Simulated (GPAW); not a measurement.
**Geometry or basis: what sets the conductance of a Cu chain with a Ni atom bridging one bond**

How well does a Cu chain with a Ni atom bridging one bond conduct once its atoms have relaxed, and how much do cheaper levels lose?

Main program and level: GPAW 26.7.0; GPAW LCAO, PAW setups; relaxation of the junction within the symmetry of its start, lead ends held, in the first sound run; inputs show where later runs differ.

### Step 1. The starting structure

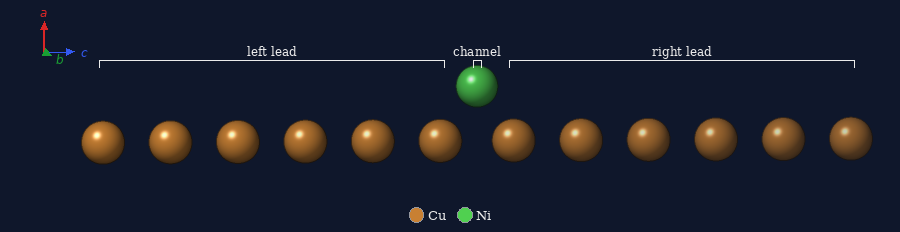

Start, viewed from the side, with the c axis across the page; copper orange, nickel green.

The cell holds 13 atoms: 12 Cu and 1 Ni. Cell: a = 9.000 Å, b = 9.000 Å, c = 27.800 Å, α = 90.0°, β = 90.0°, γ = 90.0°. Regions: left lead, 6 atoms (6 Cu); channel, 1 atom (1 Ni); right lead, 6 atoms (6 Cu). Vacuum lies along a and b. The structure is stacked along c, and the current runs across the ab planes.

### Step 2. Relaxing the atoms

Transmission follows bond lengths closely, so the atoms between the held lead ends are relaxed first, within whatever symmetry the start has.

run.py

```python
import json
from ase import Atoms
from ase.constraints import FixAtoms
from ase.optimize import BFGS
from gpaw import GPAW, FermiDirac

device = Atoms(
    ['Cu', 'Cu', 'Cu', 'Cu', 'Cu', 'Cu', 'Ni', 'Cu', 'Cu', 'Cu', 'Cu', 'Cu', 'Cu'],
    positions=[
        [4.50000, 4.50000, 1.15000],
        [4.50000, 4.50000, 3.45000],
        [4.50000, 4.50000, 5.75000],
        [4.50000, 4.50000, 8.05000],
        [4.50000, 4.50000, 10.35000],
        [4.50000, 4.50000, 12.65000],
        [6.34564, 4.50000, 13.90000],
        [4.50000, 4.50000, 15.15000],
        [4.50000, 4.50000, 17.45000],
        [4.50000, 4.50000, 19.75000],
        [4.50000, 4.50000, 22.05000],
        [4.50000, 4.50000, 24.35000],
        [4.50000, 4.50000, 26.65000]],
    cell=[[9.0, 0.0, 0.0], [0.0, 9.0, 0.0], [0.0, 0.0, 27.8]],
    pbc=True,
    magmoms=[0.0, 0.0, 0.0, 0.0, 0.0, 0.0, 1.0, 0.0, 0.0, 0.0, 0.0, 0.0, 0.0])

device.set_constraint(FixAtoms([0, 1, 2, 3, 4, 8, 9, 10, 11, 12]))
device.calc = GPAW(mode='lcao', basis='dzp', xc='PBE', h=0.18,
                   kpts={'size': (1, 1, 3), 'gamma': True},
                   symmetry={'tolerance': 1e-3, 'extra_ids': [1, 1, 1, 1, 1, 0, 0, 0, 1, 1, 1, 1, 1]},
                   occupations=FermiDirac(0.1), maxiter=250,
                   mixer=dict(beta=0.05, nmaxold=8, weight=100.0),
                   convergence=dict(density=0.0001), txt='relax.txt')
path = []
opt = BFGS(device, maxstep=0.15)
opt.attach(lambda: path.append((device.get_potential_energy(), device.positions.tolist(), device.get_forces().tolist())))
relaxed = bool(opt.run(fmax=0.05, steps=50))
json.dump(dict(relaxed=relaxed, path=path, positions=device.positions.tolist(), moments=device.get_magnetic_moments().tolist(),
               forces=device.get_forces(apply_constraint=False).tolist()), open('result.json', 'w'))
```

Command:

```sh
$ OMP_NUM_THREADS=1 OPENBLAS_NUM_THREADS=1 python run.py
```

The log of the run:

```text
Step          Energy          fmax
BFGS:    0      -18.158979        0.331196
BFGS:    1      -18.161831        0.232996
BFGS:    2      -18.165978        0.116428
BFGS:    3      -18.166403        0.108234
BFGS:    4      -18.167949        0.139508
BFGS:    5      -18.168310        0.100526
BFGS:    6      -18.168534        0.071847
BFGS:    7      -18.168801        0.093058
BFGS:    8      -18.169997        0.104704
BFGS:    9      -18.174460        0.204115
BFGS:   10      -18.176692        0.278765
BFGS:   11      -18.183933        0.562329
BFGS:   12      -18.189865        0.667194
BFGS:   13      -18.206255        0.762454
BFGS:   14      -18.224803        0.790767
BFGS:   15      -18.242987        0.739155
BFGS:   16      -18.258474        0.557863
BFGS:   17      -18.268602        0.180194
BFGS:   18      -18.269919        0.110420
BFGS:   19      -18.271393        0.066443
BFGS:   20      -18.271979        0.039902
```

Run time: 26 min. Hardware: 1 thread of Arm Neoverse V1, shared host; peak memory 1.5 GiB.

Relaxation path:

```
step  energy less that of the first step (eV)  largest force (eV/Å)
   1                                   0.0000                0.3312
   2                                  -0.0028                0.2330
   3                                  -0.0073                0.1164
   4                                  -0.0073                0.1082
   5                                  -0.0087                0.1395
   6                                  -0.0091                0.1005
   7                                  -0.0095                0.0718
   8                                  -0.0098                0.0931
   9                                  -0.0112                0.1047
  10                                  -0.0174                0.2041
  11                                  -0.0199                0.2788
  12                                  -0.0299                0.5623
  13                                  -0.0373                0.6672
  14                                  -0.0561                0.7625
  15                                  -0.0766                0.7908
  16                                  -0.0965                0.7392
  17                                  -0.1133                0.5579
  18                                  -0.1245                0.1802
  19                                  -0.1256                0.1104
  20                                  -0.1267                0.0664
  21                                  -0.1273                0.0399
```

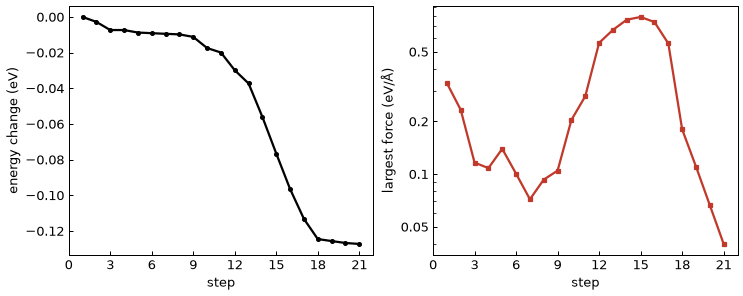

Energy and largest force along the relaxation.

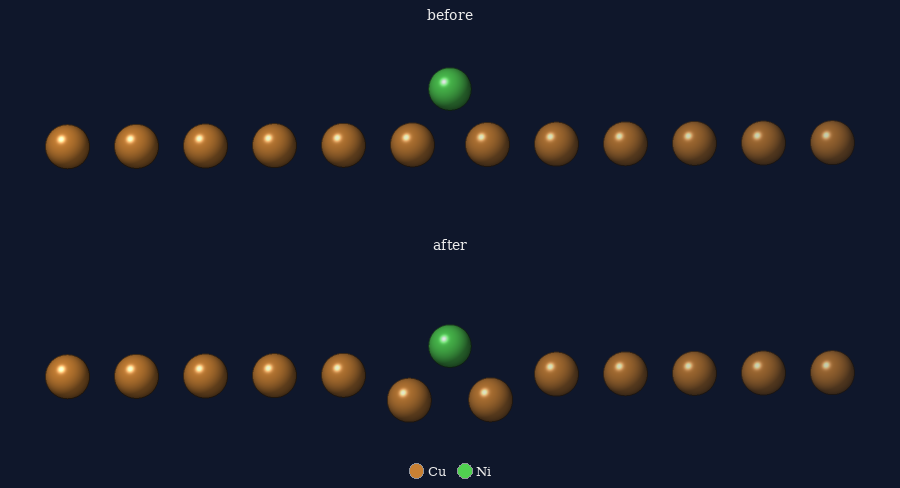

Before and after, at one scale.

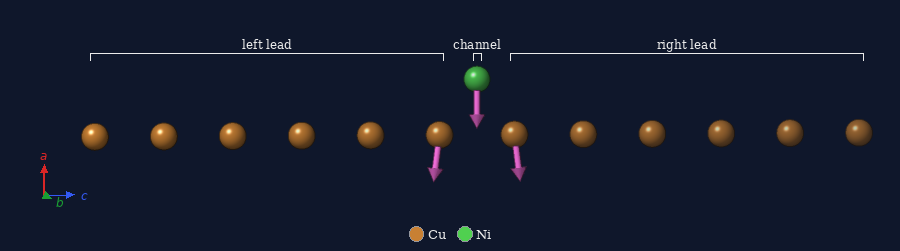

Displacements in the relaxation, exaggerated; the longest in the cell stands for 0.90 Å.

The atoms that moved most (Å):

```
atom      dx     dy      dz  length
 Ni7  -0.897  0.000   0.000   0.897
 Cu8  -0.839  0.000   0.105   0.846
 Cu6  -0.839  0.000  -0.105   0.846
```

Numbers from this step:

| Property | Result |
| --- | --- |
| sum of the site moments | 1.146 μB |

Site moment by atom:

```
atom  site moment (μB)
 Cu1              0.00
 Cu2              0.00
 Cu3              0.00
 Cu4              0.00
 Cu5              0.00
 Cu6              0.06
 Ni7              1.04
 Cu8              0.06
 Cu9              0.00
Cu10              0.00
Cu11              0.00
Cu12              0.00
Cu13              0.00
```

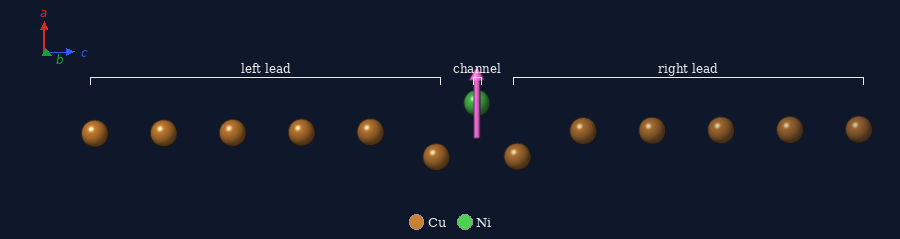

Site moment as arrows, the longest 1.04 μB. Up and down stand for the sign. Arrows give size and sign along the axis of quantisation, drawn up and down the page.

The relaxation lowered the energy of the cell by 0.127 eV (energies extrapolated to zero smearing; the optimiser's log prints free energies). The largest force left on a free atom is 0.040 eV/Å.

### Step 3. GPAW, dzp

Localised orbitals split the wire into layers that couple to their neighbours alone, which is what the Green's function method needs; double zeta with polarisation is the usual level for numbers.

This step: GPAW LCAO, PAW setups; Landauer transmission from Green's functions with principal layers (ASE), zero bias (GPAW 26.7.0).

run.py

```python
import json
import numpy as np
from ase import Atoms
from ase.transport.calculators import TransportCalculator
from gpaw import GPAW, FermiDirac
from gpaw.lcao.tools import get_lcao_hamiltonian
from scipy.linalg import eigh

# The junction with lead layers at both ends, along the third cell vector
device = Atoms(
    ['Cu', 'Cu', 'Cu', 'Cu', 'Cu', 'Cu', 'Ni', 'Cu', 'Cu', 'Cu', 'Cu', 'Cu', 'Cu'],
    positions=[
        [4.50000, 4.50000, 1.15000],
        [4.50000, 4.50000, 3.45000],
        [4.50000, 4.50000, 5.75000],
        [4.50000, 4.50000, 8.05000],
        [4.50000, 4.50000, 10.35000],
        [3.66089, 4.50000, 12.54540],
        [5.44820, 4.50000, 13.90000],
        [3.66089, 4.50000, 15.25460],
        [4.50000, 4.50000, 17.45000],
        [4.50000, 4.50000, 19.75000],
        [4.50000, 4.50000, 22.05000],
        [4.50000, 4.50000, 24.35000],
        [4.50000, 4.50000, 26.65000]],
    cell=[[9.0, 0.0, 0.0], [0.0, 9.0, 0.0], [0.0, 0.0, 27.8]],
    pbc=True,
    magmoms=[0.0, 0.0, 0.0, 0.0, 0.0, 0.0, 1.0, 0.0, 0.0, 0.0, 0.0, 0.0, 0.0])

# One principal layer of the lead: the first 3 atoms of the device
lead = Atoms(
    ['Cu', 'Cu', 'Cu'],
    positions=[
        [4.50000, 4.50000, 1.15000],
        [4.50000, 4.50000, 3.45000],
        [4.50000, 4.50000, 5.75000]],
    cell=[[9.0, 0.0, 0.0], [0.0, 9.0, 0.0], [0.0, 0.0, 6.9]],
    pbc=True,
    magmoms=[0.0, 0.0, 0.0])

settings = dict(mode='lcao', basis='dzp', xc='PBE', h=0.18,
                occupations=FermiDirac(0.1), maxiter=250,
                mixer=dict(beta=0.05, nmaxold=8, weight=100.0),
                convergence=dict(density=0.0001))
energies = np.arange(-2, 2 + 1e-9, 0.025)
eta = 0.0001
n1, n2 = 1, 1
# k and -k transmit alike, so half of the mesh across the current serves
mesh = [(i, j) for i in range(n1) for j in range(n2) if (i, j) <= (-i % n1, -j % n2)]
weights = np.array([1 if (i, j) == (-i % n1, -j % n2) else 2 for i, j in mesh]) / (n1 * n2)

# [... helper functions left out ...]
fermi_lead = ground_state(lead, (1, 1, 16), 'lead.txt')
fermi_device = ground_state(device, (1, 1, 3), 'device.txt')
# [... loop over the mesh left out, but for ...]
        # Shift the lead onto the potential of the device's first layer
        shift = ((H[:, 0, 0] - H0[:, 0, 0]) / S0[0, 0]).real.mean()
# [...]
kT = 8.617333e-5 * 300
bias = [0.1, 0.2, 0.5, 1.0, 1.5, 2.0]
# [... integrals and printing left out ...]
```

The log of the run:

```text
basis functions: device 207, principal layer 45
Fermi level: lead -3.6823 eV, device -3.3317 eV; lead shifted by -0.0121 eV
largest coupling past the next layer 4.59e-05 eV, largest misfit of the first layer 0.017 eV
  E-E_F (eV)   T up        T down      channels up  channels down
    -2.000    3.1334e-01  5.3789e-01    1.0000    1.0000
    -1.975    7.1759e-01  4.9797e-01    1.0000    1.0000
    -1.950    6.4461e-01  9.2260e-01    1.0000    1.0000
    -1.925    6.2060e-01  6.6010e-01    1.0000    1.0000
    -1.900    6.0540e-01  6.2495e-01    1.0000    1.0000
    -1.875    5.9270e-01  6.0991e-01    1.0000    1.0000
    -1.850    5.8074e-01  5.9868e-01    1.0000    1.0000
    -1.825    5.6945e-01  5.8754e-01    1.0000    1.0000
    -1.800    5.6130e-01  5.7499e-01    1.0000    1.0000
    -1.775    5.7429e-01  5.5997e-01    1.0000    1.0000
    -1.750    1.6166e-01  5.4044e-01    1.0000    1.0000
    -1.725    4.3418e-01  6.7639e-01    3.0000    3.0000
    -1.700    4.6236e-01  7.1129e-01    3.0000    3.0000
    -1.675    4.8289e-01  4.5006e-01    3.0000    3.0000
    -1.650    5.0315e-01  5.7485e-01    3.0000    3.0000
    -1.625    5.1568e-01  5.9955e-01    3.0000    3.0000
[...]
1.825    9.5686e-01  9.6144e-01    1.0000    1.0000
     1.850    9.5648e-01  9.6096e-01    1.0000    1.0000
     1.875    9.5611e-01  9.6049e-01    1.0000    1.0000
     1.900    9.5576e-01  9.6003e-01    1.0000    1.0000
     1.925    9.5542e-01  9.5958e-01    1.0000    1.0000
     1.950    9.5511e-01  9.5915e-01    1.0000    1.0000
     1.975    9.5480e-01  9.5872e-01    1.0000    1.0000
     2.000    9.5452e-01  9.5831e-01    1.0000    1.0000
conductance at 300 K: 0.65026 G0 a cell; thermopower -21.64 uV/K
current from the zero-bias T(E) at 0.1 V: 5.0787 uA
current from the zero-bias T(E) at 0.2 V: 10.444 uA
current from the zero-bias T(E) at 0.5 V: 29.884 uA
current from the zero-bias T(E) at 1.0 V: 63.218 uA
current from the zero-bias T(E) at 1.5 V: 98.795 uA
current from the zero-bias T(E) at 2.0 V: 140.37 uA
```

Elapsed: 3.9 min, on 1 thread; peak memory 1.6 GiB.

Numbers from this step:

```
conductance                                    : 0.6503 G₀
largest coupling past the next principal layer : 4.59e-5 eV
largest misfit of the first principal layer    : 0.01651 eV
shift that aligns the lead                     : -0.01210 eV
basis functions of the junction                : 207
basis functions of a principal layer           : 45
transmission at the Fermi level, spin up       : 0.9984
lead channels, spin up                         : 1
transmission at the Fermi level, spin down     : 0.2817
lead channels, spin down                       : 1
```

Each spin. Transmission, zone mean against energy, zero at the Fermi level:

```
energy (eV)  T, spin up  T, spin down
     -2.000       0.313         0.538
     -1.975       0.718         0.498
     -1.800       0.561         0.575
     -1.600       0.512         0.601
     -1.425        1.29          1.28
     -1.400        1.27          1.23
     -1.200        1.26          1.16
     -1.000        1.45          1.10
     -0.975        1.90          1.09
     -0.800        1.19          1.49
     -0.600        1.03         0.870
     -0.400        1.01         0.426
     -0.200       0.997         0.570
      0.000       0.998         0.282
      0.200       0.999         0.912
      0.400       0.999         0.990
      0.600       0.947         0.999
      0.800       0.976         0.977
      1.000       0.974         0.982
      1.200       0.970         0.977
      1.400       0.965         0.971
      1.600       0.961         0.966
      1.800       0.957         0.962
      2.000       0.955         0.958
```

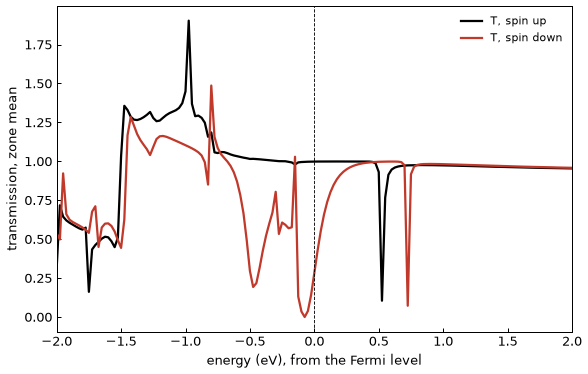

Transmission, zone mean, plotted against energy.

Crossings of the lead's bands, unfolded to its shortest repeat. Open channels, zone mean against energy, zero at the Fermi level:

```
energy (eV)  channels, spin up  channels, spin down
    -2.0000                  1                    1
    -1.7500                  1                    1
    -1.5000                  3                    3
    -1.2500                  4                    4
    -1.0000                  4                    4
    -0.7500                  6                    6
    -0.5000                  4                    4
    -0.2500                  4                    4
     0.0000                  1                    1
     0.2500                  1                    1
     0.5000                  1                    1
     0.7500                  1                    1
     1.0000                  1                    1
     1.2500                  1                    1
     1.5000                  1                    1
     1.7500                  1                    1
     2.0000                  1                    1
```

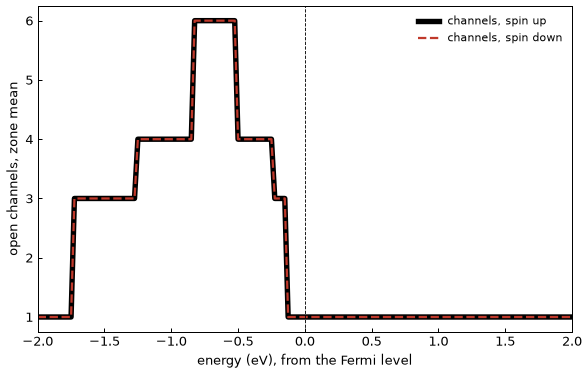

Open channels, zone mean, plotted against energy.

Not self-consistent under bias; the bias window is split evenly. The current through one cell, from the zero-bias transmission by bias:

```
bias (V)  current through one cell, from the zero-bias transmission (μA)
   0.100                                                            5.08
   0.200                                                            10.4
   0.500                                                            29.9
   1.000                                                            63.2
   1.500                                                            98.8
   2.000                                                             140
```

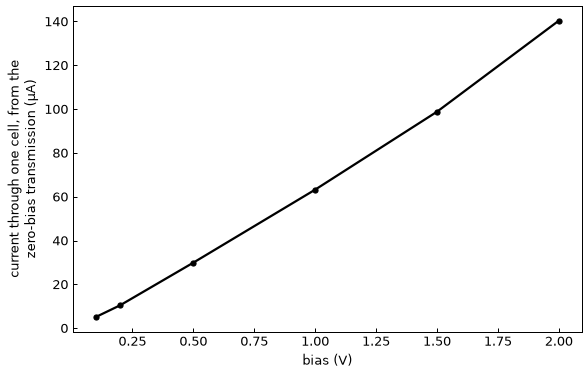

Current through one cell, from the zero-bias transmission against bias.

The transmission of the three most open eigenchannels by energy, zero at the Fermi level:

```
energy (eV)  channel 1 up  channel 2 up  channel 3 up  channel 1 down  channel 2 down  channel 3 down
     -2.000         0.313             0             0           0.538               0               0
     -1.500         0.637         0.327        0.0683           0.344          0.0909         0.00894
     -1.000         0.984         0.266         0.178           0.995          0.0557          0.0531
     -0.500         0.983        0.0170        0.0109           0.252          0.0248          0.0189
      0.000         0.998             0             0           0.282               0               0
      0.500         0.931             0             0           0.997               0               0
      1.000         0.974             0             0           0.982               0               0
      1.500         0.963             0             0           0.969               0               0
      2.000         0.955             0             0           0.958               0               0
```

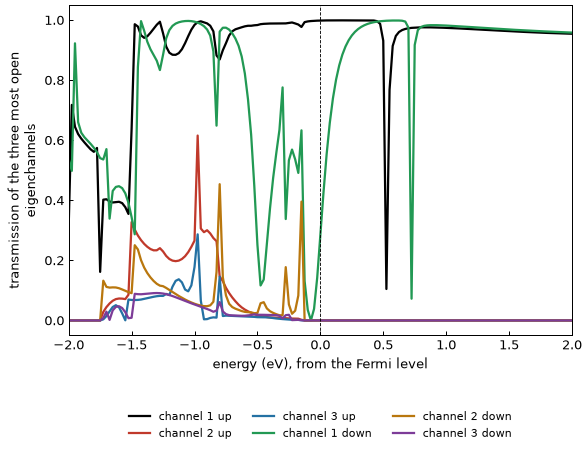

Transmission of the three most open eigenchannels against energy.

Site moment by atom:

```
atom  site moment (μB)
 Cu1              0.00
 Cu2              0.00
 Cu3              0.00
 Cu4              0.00
 Cu5              0.00
 Cu6              0.06
 Ni7              1.01
 Cu8              0.06
 Cu9              0.00
Cu10              0.00
Cu11              0.00
Cu12              0.00
Cu13              0.00
```

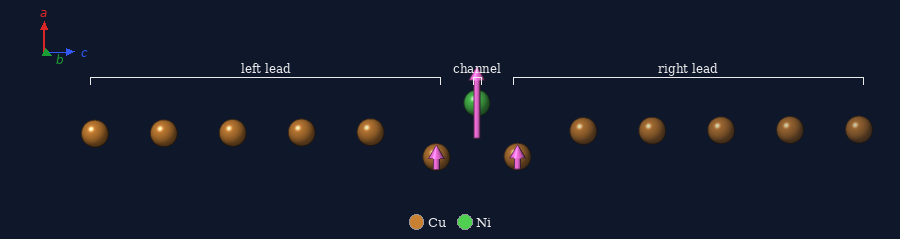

Site moment as arrows, the longest 1.01 μB. Up and down stand for the sign. Arrows give size and sign along the axis of quantisation, drawn up and down the page. Each arrow also spans its atom, so small moments look longer than they are.

Couplings past the next layer reach 4.6e-5 eV, small enough to drop; the matrix elements of the cell's first layer differ from the bulk lead's by up to 0.017 eV. That layer keeps its own values in the calculation, and only beyond it is the lead taken as perfect. The Fermi levels of lead and junction count from different zeros of potential, one for each periodic cell; with both set to zero, the small remaining shift is what aligns them. By hand: G = 0.6503 × 77.48 μS = 50.4 μS, a resistance of 19.8 kΩ; at 0.1 V a linear junction would pass 5.04 μA, and the integral over the bias window gives 5.08 μA.

(Part 1 of 2 ends here.)

[Logs are printed without paths, hosts, clocks, repeated set-up lines and the standing remarks that a program may print on its own settings, such as how far it seeks lower states.]

[Hosts, paths, dates, database ids (printed as entryN), source tags and the programs' standing remarks are cut or masked in the printed files.]
